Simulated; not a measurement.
# CsPbCl3 (model cell, started as cubic perovskite with Pb in the octahedra): following an unstable mode, part 2 of 3

Which phase does CsPbCl3 (model cell, started as cubic perovskite with Pb in the octahedra) fall into along its unstable mode, and how much energy does it gain?

DFT PBEsol, scalar-relativistic, plane waves, PAW; PAW set soft_1.

So far, highest frequency on the path or at a solved wavevector (cm⁻¹): step 2 (phonons on a q mesh) 263. Also lowest frequency on the path (cm⁻¹): step 2 -48.0.

**6. Relaxation from the frozen mode**

Starting from the lowest point found, all atoms and the cell are let go, so that strain and other modes of the same symmetry can join in.

Contents of input.yaml:

```yaml
crystal:
  lattice:
    - [5.6180085334, 5.6180085334, 0.0]
    - [5.6180085334, 0.0, 5.6180085334]
    - [5.6180085334, 0.0, -5.6180085334]
  atoms:
    - { symbol: Cs, position: [0.0, 0.0, 0.0] }
    - { symbol: Cs, position: [0.0, 0.5, 0.5] }
    - { symbol: Pb, position: [0.5, 0.25, 0.75] }
    - { symbol: Pb, position: [0.5, 0.75, 0.25] }
    - { symbol: Cl, position: [0.4433610594, 0.0, 1.0] }
    - { symbol: Cl, position: [0.5566389406, 0.5, 0.5] }
    - { symbol: Cl, position: [0.0, -0.0566389406, 0.5] }
    - { symbol: Cl, position: [0.0, 0.5566389406, 0.0] }
    - { symbol: Cl, position: [0.4433610594, 0.0566389406, 0.5] }
    - { symbol: Cl, position: [0.5566389406, 0.4433610594, 0.0] }
kpoints:
  mp_grid: { grid: [6, 6, 6] }
hamiltonian:
  xc: pbesol
  pseudopotentials: { kind: paw, paw: { folder: soft_1 }, xc_functional: pbe }
scf:
  occupations: { method: fixed }
output:
  forces: true
  stress: true
  eigenvalues: true
relax:
  adjacent_minimum: "off"
  f_tol: 0.002
  max_steps: 120
  cell: { stress_tol: 0.03 }
```

On the command line:

```bash
$ dft run input.yaml --threads 4 --pin off --max-ram 16384MiB --backend cpu --events-out ev --progress --plain --runs-dir out
```

Numbers of over 12 decimals in the logs are rounded to 6 here.

Output:

```text
[...]
Crystal: 10 atoms, lattice volume = 354.631 Å³
Basis set: ecut = 420 eV, 6879 PW (Γ), exchange–correlation on 108×108×108 points (8 copies of the dense FFT grid, shifted against one another)
Bands: 54, of which v1, the nominal top of the filled ones, is band 44 counted from 1 (43 counted from 0)
Symmetry: 12 space group operations
[...]
k-points: 32 of 216
[...]
SCF iter   1: F=—  HF=-41068.480636 eV  |F-HF|=—  |Δ(HF+E_count)|=         —  Δρ=2.46e-2  dr2=5.01e0  ethr=3.10e-3  ⟨swp⟩=6.2  Hψ=6589  notcnv=0  defer=217
[...]
SCF iter   8: F=-41066.066564 eV  HF=-41066.066564 eV  |F-HF|=1.04e-8  |Δ(HF+E_count)|=   6.37e-8  Δρ=1.70e-6  dr2=1.17e-8  ethr=1.14e-10  ⟨swp⟩=18.9  Hψ=12044  notcnv=0
SCF 1 converged in 8 iterations: F = -41066.066564 eV  dr2 = 1.17e-8
[...]
relax step   1: F+E_penalty+E_count = -41066.06656372 eV  Δ(F+E_penalty+E_count) = +0.000e0 eV  max|allowed force component| = 1.101e-2 eV/Å  Δτ_max = 0.0000 Å  P = -0.402 GPa  Ω = 354.631 Å³  (8 SCF iters, dr2 threshold 1.00e-7 eV, accepted)
Crystal: 10 atoms, lattice volume = 350.515 Å³
Basis set: ecut = 420 eV, 6855 PW (Γ), exchange–correlation on 108×108×108 points (8 copies of the dense FFT grid, shifted against one another)
[...]
iter 1 solved again at ethr=1.13e-6 eV; its pass at ethr=3.10e-3 eV (dr2=9.95e-4 eV) is discarded
[...]
SCF iter   5: F=-41066.077489 eV  HF=-41066.077489 eV  |F-HF|=6.14e-8  |Δ(HF+E_count)|=   8.12e-7  Δρ=3.09e-6  dr2=2.81e-8  ethr=9.59e-10  ⟨swp⟩=16.1  Hψ=11011  notcnv=0
SCF 2 converged in 5 iterations: F = -41066.077489 eV  dr2 = 2.81e-8
relax step   2: F+E_penalty+E_count = -41066.07748902 eV  Δ(F+E_penalty+E_count) = -1.093e-2 eV  max|allowed force component| = 1.323e-2 eV/Å  Δτ_max = 0.0107 Å  P = -0.144 GPa  Ω = 350.515 Å³  energy of the carried Pulay correction = +1.948e-4 eV  (5 SCF iters, dr2 threshold 8.44e-7 eV, accepted)
Crystal: 10 atoms, lattice volume = 345.987 Å³
Basis set: ecut = 420 eV, 6741 PW (Γ), exchange–correlation on 108×108×108 points (8 copies of the dense FFT grid, shifted against one another)
[...]
SCF iter   6: F=-41066.086742 eV  HF=-41066.086742 eV  |F-HF|=1.14e-9  |Δ(HF+E_count)|=   5.23e-7  Δρ=2.85e-6  dr2=2.68e-8  ethr=2.62e-10  ⟨swp⟩=17.2  Hψ=11412  notcnv=0
SCF 3 converged in 6 iterations: F = -41066.086742 eV  dr2 = 2.68e-8
[...]
relax step   3: F+E_penalty+E_count = -41066.08674174 eV  Δ(F+E_penalty+E_count) = -9.253e-3 eV  max|allowed force component| = 7.415e-3 eV/Å  Δτ_max = 0.0388 Å  P = +0.090 GPa  Ω = 345.987 Å³  energy of the carried Pulay correction = +4.136e-4 eV  (6 SCF iters, dr2 threshold 2.31e-7 eV, accepted)
[...]
relax step   4: F+E_penalty+E_count = -41066.08866047 eV  Δ(F+E_penalty+E_count) = -1.919e-3 eV  max|allowed force component| = 5.428e-3 eV/Å  Δτ_max = 0.0130 Å  P = +0.032 GPa  Ω = 346.005 Å³  energy of the carried Pulay correction = +4.127e-4 eV  (5 SCF iters, dr2 threshold 4.63e-8 eV, accepted)
[...]
relax step   5: F+E_penalty+E_count = -41066.08891628 eV  Δ(F+E_penalty+E_count) = -2.558e-4 eV  max|allowed force component| = 2.390e-4 eV/Å  Δτ_max = 0.0102 Å  P = -0.003 GPa  Ω = 346.214 Å³  energy of the carried Pulay correction = +4.026e-4 eV  (6 SCF iters, dr2 threshold 3.07e-9 eV, accepted)
[...]
SCF iter   4: F=-41066.088565 eV  HF=-41066.088565 eV  |F-HF|=9.46e-11  |Δ(HF+E_count)|=   2.50e-8  Δρ=1.10e-7  dr2=1.51e-11  ethr=1.00e-12  ⟨swp⟩=17.7  Hψ=14104  notcnv=0
SCF 6 converged in 4 iterations: F = -41066.088565 eV  dr2 = 1.51e-11
relax step   6: F+E_penalty+E_count = -41066.08856483 eV  Δ(F+E_penalty+E_count) = +3.514e-4 eV  max|allowed force component| = 2.431e-4 eV/Å  Δτ_max = 0.0000 Å  P = -0.003 GPa  Ω = 346.214 Å³  stress off target by 6.80e-3 GPa  SCF on the basis re-selected at this cell (its energy is not comparable with the rows above)  (4 SCF iters)
basis re-selected at this cell: Δ(F+E_penalty+E_count) = +3.514e-4 eV, ΔP = -0.000 GPa vs the last step (what re-selecting the basis moved, of the pressure what is left beyond the Pulay correction that the steps carried, after the strain that the cell walked since its last selection, with what the two solves' SCF thresholds leave and, on support functions, any second-order correction that the steps lacked; it is no m [...]
SCF converged after 4 iterations
Free energy (F): -41066.088565 eV
[...]
Internal energy: -41066.088565 eV  (E = F + TS)
E sigma→0 (E₀):  -41066.088565 eV
Fermi energy:    3.778221 eV
[...]
--- Forces (eV/Å), atoms counted from 1 ---
  atom   1  Cs    -0.00000000     0.00000000    -0.00000000
  atom   2  Cs     0.00000000    -0.00000000     0.00000000
  atom   3  Pb     0.00000000     0.00000000     0.00000000
  atom   4  Pb     0.00000000    -0.00000000     0.00000000
  atom   5  Cl    -0.00024311    -0.00024311     0.00000000
  atom   6  Cl     0.00024311     0.00024311    -0.00000000
  atom   7  Cl    -0.00024311     0.00000000    -0.00024311
  atom   8  Cl     0.00024311    -0.00000000     0.00024311
  atom   9  Cl    -0.00000000    -0.00024311     0.00024311
  atom  10  Cl     0.00000000     0.00024311    -0.00024311
  max |Σ_I F_I| component: 7.05e-19 eV/Å
--- Stress (GPa, compression-positive) ---
       -0.003340       0.001728       0.001728
        0.001728      -0.003340      -0.001728
        0.001728      -0.001728      -0.003340
  P = ⅓ Tr σ = -0.0033 GPa (-0.033 kbar)
--- Band table (eV; the first three rows and the last of 32) ---
  k-point 0: bands = [... 40 lower, 1.8327, 1.8327, 1.9079, 3.7782, 5.8969, 6.0331, 6.0331, 7.6615, ... 6 higher]
  k-point 1: bands = [... 40 lower, 1.7672, 1.7672, 1.9270, 3.4440, 6.2386, 6.3009, 6.3009, 7.8355, ... 6 higher]
  k-point 2: bands = [... 40 lower, 1.6603, 1.6603, 1.9792, 2.7884, 6.9496, 6.9809, 6.9809, 8.0527, ... 6 higher]
  k-point 31: bands = [... 40 lower, 1.7379, 1.7379, 2.4201, 2.4201, 6.7895, 6.7895, 7.8150, 7.8150, ... 6 higher]
--- Relaxed structure (5 steps of the walk, 5 accepted, 1 SCFs on fresh bases) ---
  F+E_penalty+E_count = -41066.08856483 eV   max|allowed force component| = 2.431e-4 eV/Å   (the final SCF, on the basis selected at the relaxed cell)
  cell:  # Å, volume = 346.2135 Å³
    - [5.643936, 5.643936, 0.0]
    - [5.643936, 1.3877787807814457e-17, 5.643936]
    - [5.504231, 0.139705, -5.504231]
  atoms:
    - { symbol: Cs, position: [-1.5438953729453995e-19, 0, 1.08072676106178e-19] }
    - { symbol: Cs, position: [1.870248747537495e-18, 0.500000, 0.500000] }
    - { symbol: Pb, position: [0.500000, 0.250000, 0.750000] }
    - { symbol: Pb, position: [0.500000, 0.750000, 0.25] }
    - { symbol: Cl, position: [0.434215, 0.0, 1.0] }
    - { symbol: Cl, position: [0.565785, 0.500000, 0.500000] }
    - { symbol: Cl, position: [4.336808689942018e-18, -0.065785, 0.500000] }
    - { symbol: Cl, position: [-2.6020852139652106e-18, 0.565785, 0.0] }
    - { symbol: Cl, position: [0.434215, 0.065785, 0.5] }
    - { symbol: Cl, position: [0.565785, 0.434215, -2.7755575615628914e-17] }
```

Wall time 69 s (4 threads of Arm Neoverse V1, shared host); peak memory 1.1 GiB.

The steps of the relaxation:

```
step  energy less that of the first step (eV)  largest force component (eV/Å)  pressure (GPa)  volume (Å³)
   1                                   0.0000                          0.0110           -0.40       354.63
   2                                  -0.0109                          0.0132           -0.14       350.52
   3                                  -0.0202                          0.0074            0.09       345.99
   4                                  -0.0221                          0.0054            0.03       346.01
   5                                  -0.0224                          0.0002            0.00       346.21
  6*                                  -0.0220                          0.0002            0.00       346.21
```

Relaxation steps marked * repeat the geometry before them on a plane-wave basis chosen anew for their cell, so energy and pressure can jump there.

The run keeps the 12 symmetry operations that it works with, so distortions that break them were not tested.

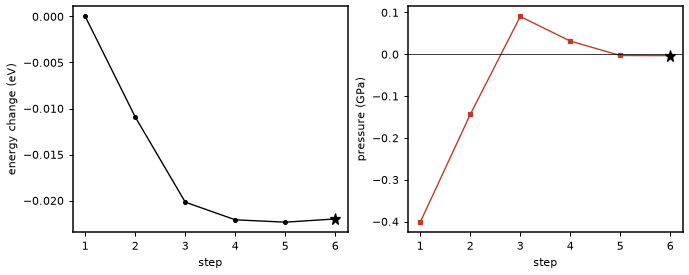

Energy and pressure along the relaxation. Stars mark steps on a basis chosen anew.

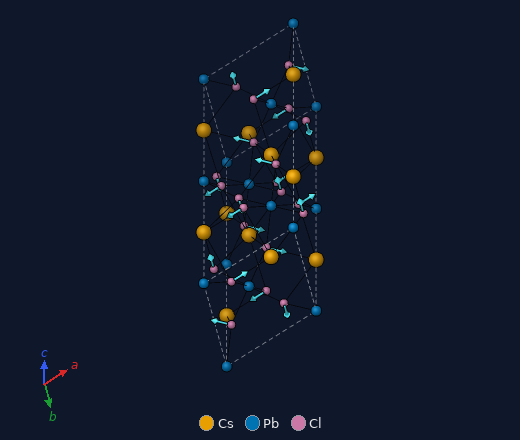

Displacements in the relaxation, exaggerated, measured against the changing cell; the longest in the cell stands for 0.07 Å. Bonds to atoms that aren't drawn are left out. Some periodic images of atoms are drawn too.

```
conventional cell, symmetrised  before   after  change
                         a (Å)   7.945   7.982  +0.5 %
                         b (Å)   7.945   7.982  +0.5 %
                         c (Å)  19.461  18.825  -3.3 %
              volume (Å³/atom)   35.46   34.62  -2.4 %
```

The atoms that moved most (Å, as changes of fractional coordinates times the final cell):

```
atom      dx      dy      dz  length
 Cl6   0.052   0.052   0.000   0.073
 Cl8   0.052   0.000   0.052   0.073
Cl10   0.000   0.052  -0.052   0.073
 Cl7  -0.052   0.000  -0.052   0.073
 Cl9   0.000  -0.052   0.052   0.073
 Cl5  -0.052  -0.052   0.000   0.073
```

This step gave:

| Property | Result |
| --- | --- |
| pressure | -0.003340 GPa |
| gap on the k-mesh | 2.119 eV |
| volume per atom | 34.62 Å³ |

The distorted start has space group R-3c; the relaxation ends in R-3c.

**7. The new phase in its own primitive cell**

The relaxed structure is symmetrised, reduced to its primitive cell and relaxed tightly, as its phonons need.

input.yaml, the sections that differ from step 6:

```yaml
crystal:
  lattice:
    - [3.9908654115, 2.3041272196, 6.2750799021]
    - [-3.9908654115, 2.3041272196, 6.2750799021]
    - [0.0, -4.6082544393, 6.2750799021]
  atoms:
    - { symbol: Cs, position: [0.75, 0.75, 0.75] }
    - { symbol: Cs, position: [0.25, 0.25, 0.25] }
    - { symbol: Pb, position: [0.5, 0.5, 0.5] }
    - { symbol: Pb, position: [0.0, 0.0, 0.0] }
    - { symbol: Cl, position: [0.1842145152, 0.75, 0.3157854848] }
    - { symbol: Cl, position: [0.8157854848, 0.25, 0.6842145152] }
    - { symbol: Cl, position: [0.6842145152, 0.8157854848, 0.25] }
    - { symbol: Cl, position: [0.3157854848, 0.1842145152, 0.75] }
    - { symbol: Cl, position: [0.25, 0.6842145152, 0.8157854848] }
    - { symbol: Cl, position: [0.75, 0.3157854848, 0.1842145152] }
relax:
  adjacent_minimum: "off"
  f_tol: 0.001
  max_steps: 60
  cell: { stress_tol: 0.01 }
# kpoints, hamiltonian, scf, output: as in step 6
```

Output:

```text
[...]
Crystal: 10 atoms, lattice volume = 346.214 Å³
Basis set: ecut = 420 eV, 6735 PW (Γ), exchange–correlation on 108×108×108 points (8 copies of the dense FFT grid, shifted against one another)
Bands: 54, of which v1, the nominal top of the filled ones, is band 44 counted from 1 (43 counted from 0)
Symmetry: 12 space group operations
[...]
k-points: 32 of 216
[...]
- { symbol: Pb, position: [0.500000, 0.500000, 0.500000] }
    - { symbol: Pb, position: [0.0, 0.0, 0.0] }
    - { symbol: Cl, position: [0.184215, 0.750000, 0.3157854848] }
    - { symbol: Cl, position: [0.815785, 0.250000, 0.684215] }
    - { symbol: Cl, position: [0.684215, 0.815785, 0.25] }
    - { symbol: Cl, position: [0.315785, 0.184215, 0.750000] }
    - { symbol: Cl, position: [0.250000, 0.684215, 0.815785] }
    - { symbol: Cl, position: [0.750000, 0.315785, 0.184215] }
[key lines of the parts left out:]
SCF converged after 6 iterations
Free energy (F): -41066.088565 eV
Fermi energy:    3.778221 eV
P = ⅓ Tr σ = -0.0033 GPa (-0.033 kbar)
```

Run time: 25 s. Hardware: 4 threads; peak memory 1 GiB; 99 s of CPU time.

Little changed from the start: no atom moved by 0.005 Å and no cell edge by 0.1 %.

This step gave:

- direct gap on mesh: 2.119 eV

The largest force component left is 0.34 meV/Å and the pressure is -0.003 GPa, within the tolerances set. The cell now holds 34.62 Å³/atom.

(Continued in part 3 of 3.)

[Logs are printed without paths, hosts, clocks, repeated set-up lines and the standing remarks that a program may print on its own settings, such as how far it seeks lower states.]

[Hosts, paths, dates, database ids (printed as entryN), source tags and the programs' standing remarks are cut or masked in the printed files.]
